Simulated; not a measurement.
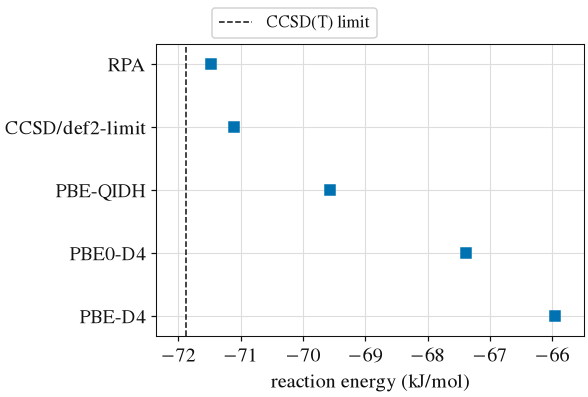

Electronic reaction energy of CH₆F₂Si₂ (F[SiH2]C[SiH2]F) + Si₂NH₇ ([SiH3]N[SiH3]) → Si₃NH₈F (F[SiH2]N([SiH3])[SiH3]) + CH₅FSi (C[SiH2]F) (SMILES in brackets) at several levels (functionals in def2-TZVPP unless a basis is named), isolated molecules at PBE0-D4 triple-zeta geometries, minima by their frequencies, no zero-point or thermal terms. The line is frozen-core CCSD(T) at the basis limit (MP2 extrapolated from triple and quadruple zeta, plus CCSD(T) less MP2 in a smaller set). RPA and PBE-QIDH hold a correlation term that converges slowly with the basis, so part of the distance to the limit is basis error. No dispersion term is added to PBE-QIDH.

### Which level comes closest to the line (CCSD(T) limit), and which misses most?

Closest RPA (−71.5 kJ/mol), against −71.9 kJ/mol; farthest PBE-D4 (−66.0 kJ/mol).

### What range do the values span, the line included?

From −71.9 kJ/mol (CCSD(T) limit) to −66.0 kJ/mol (PBE-D4).

Caveats: one conformer of each flexible molecule.
